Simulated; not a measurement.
## Run report: LaCrAsO, single-point calculation (part 1 of 2)

LaCrAsO (P4/nmm, 8 atoms in the cell), computed with DFT, PBEsol, plane waves, PAW, Ueff = 3 eV on La f, spin-polarised.

The structure was built on a prototype by a generator; it need not be a known phase. Figures and captions count atoms from 1; the log counts them from 0 in places.

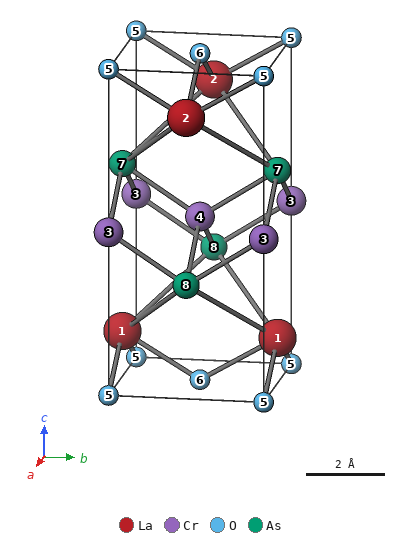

Figure 1. The input geometry (ball-and-stick view of the cell of the calculation, seen slightly off an axis; atoms are numbered from 1 in the order of the input). An atom can appear more than once, as a periodic image.

### Input
```yaml
crystal:
  lattice:
    - [4.0543988843, 0.0, 0.0]
    - [0.0, 4.0543988843, 0.0]
    - [0.0, 0.0, 8.6630643901]
  atoms:
    - { symbol: La, position: [0.5, 0.0, 0.138660522], spin: 0.2 }
    - { symbol: La, position: [0.0, 0.5, 0.861339478], spin: 0.2 }
    - { symbol: Cr, position: [0.0, 0.0, 0.5], spin: 0.2 }
    - { symbol: Cr, position: [0.5, 0.5, 0.5], spin: 0.2 }
    - { symbol: O, position: [0.0, 0.0, 0.0], spin: 0.2 }
    - { symbol: O, position: [0.5, 0.5, 0.0], spin: 0.2 }
    - { symbol: As, position: [0.5, 0.0, 0.6518017648], spin: 0.2 }
    - { symbol: As, position: [0.0, 0.5, 0.3481982352], spin: 0.2 }
basis:
  ecutwfc: 420
kpoints:
  mp_grid: { grid: [4, 4, 2] }
hamiltonian:
  xc: pbesol
  hubbard: { sites: [{ species: La, l: f, u_eff: 3.0 }], double_counting: fll }
scf:
  occupations: { method: gaussian, width: 0.05 }
  lower_state_search: "off"
output:
  forces: true
  eigenvalues: true
  stress: true
magnetization:
  spin_polarized: true
```

Run as:
```bash
dft run input.yaml --threads 8 --pin off --max-ram 14336MiB --backend cpu --events-out ev --progress --plain --runs-dir out
```

### Output
```
La: projections on atomic orbitals take those of the free atom [Kr 4d10] 4f0 5s2 5p6 5d1 6s2, of charge +0.00 (hamiltonian.pseudopotentials.projection_atoms); the dataset's partial waves leave at most 1.9e-5 of an orbital's norm unspanned inside its sphere
Cr: projections on atomic orbitals take those of the free atom [Ne] 3s2 3p6 3d5 4s1, of charge +0.00 (hamiltonian.pseudopotentials.projection_atoms); the dataset's partial waves leave at most 7.0e-7 of an orbital's norm unspanned inside its sphere
O: projections on atomic orbitals take those of the free atom [He] 2s2 2p4, of charge +0.00 (hamiltonian.pseudopotentials.projection_atoms); the dataset's partial waves leave at most 1.9e-8 of an orbital's norm unspanned inside its sphere
As: projections on atomic orbitals take those of the free atom [Ar] 3d10 4s2 4p3, of charge +0.00 (hamiltonian.pseudopotentials.projection_atoms); the dataset's partial waves leave at most 1.7e-6 of an orbital's norm unspanned inside its sphere
Engine: dft, x86_64-unknown-linux-gnu
Pseudopotentials: kind: paw
Pseudopotential: La, paw, valence charge 11, recommended cutoff 420 eV (normal), La.paw
Pseudopotential: Cr, paw, valence charge 14, recommended cutoff 420 eV (normal), Cr.paw
Pseudopotential: O, paw, valence charge 6, recommended cutoff 420 eV (normal), O.paw
Pseudopotential: As, paw, valence charge 15, recommended cutoff 420 eV (normal), As.paw
Functional definition: PBEsol
  exchange = pbesol_x
  correlation = pbesol_c
Crystal: 8 atoms, lattice volume = 142.405 Å³
Basis set: ecut = 420 eV, 2781 PW (Γ), exchange–correlation on 60×60×120 points (8 copies of the dense FFT grid, shifted against one another)
Bands: 57, of which v1, the nominal top of the filled ones, is band 46 counted from 1 (45 counted from 0)
Symmetry: 16 space group operations
Space group: P4/nmm (ITA 129), of the structure as read, at distance tolerance 5.2e-5 Å
Magnetic group: BNS 129.411 (UNI 1071), of the structure as read, at distance tolerance 5.2e-5 Å
k-points: 12 of 32
Non-local potential: La, projectors of the file, l = 0: 3, l = 1: 2, l = 2: 2, l = 3: 3
Non-local potential: Cr, projectors of the file, l = 0: 3, l = 1: 2, l = 2: 3, l = 3: 1
Non-local potential: O, projectors of the file, l = 0: 2, l = 1: 2, l = 2: 1
Non-local potential: As, projectors of the file, l = 0: 2, l = 1: 2, l = 2: 3, l = 3: 1
PAW form: soft (Blöchl's): semilocal exchange-correlation on the pseudo side does not see the compensation charge
PAW frozen core: La, regenerated for the run's functional, and the local potential with it (the file was generated under x = pbe(κ = 0.804, μ = 0.2195149727645171), c = pbe(β = 0.06672455060314922))
PAW frozen core: Cr, regenerated for the run's functional, and the local potential with it (the file was generated under x = pbe(κ = 0.804, μ = 0.2195149727645171), c = pbe(β = 0.06672455060314922))
PAW frozen core: O, regenerated for the run's functional, and the local potential with it (the file was generated under x = pbe(κ = 0.804, μ = 0.2195149727645171), c = pbe(β = 0.06672455060314922))
PAW frozen core: As, regenerated for the run's functional, and the local potential with it (the file was generated under x = pbe(κ = 0.804, μ = 0.2195149727645171), c = pbe(β = 0.06672455060314922))
PAW one-centre angular grid: La, 590 points (default); XC on 64 Gauss nodes
PAW one-centre angular grid: Cr, 590 points (default); XC on 64 Gauss nodes
PAW one-centre angular grid: O, 110 points (default); XC on 64 Gauss nodes
PAW one-centre angular grid: As, 590 points (default); XC on 64 Gauss nodes
Initial density: superposition of atomic densities (chi_scale 0.1, normalization cell, long waves kept whole (reshape's long-wave potential 1.21 eV rms))
Starting moments: Σ|m| = 1.6 μB on 8 of 8 sites
Initial wavefunctions: pseudopotential atomic-orbital guess
Functional: x = pbesol(κ = 0.804, μ = 0.12345679012345678), c = pbesol(β = 0.046)
```

Time and hardware: the run behind this (8 atoms in its input) needed 8.8 s of wall time on 8 threads of Intel Xeon Platinum 8488C (Sapphire Rapids), with a peak memory of 1 GiB. The host was shared with other jobs. The program was a development build.
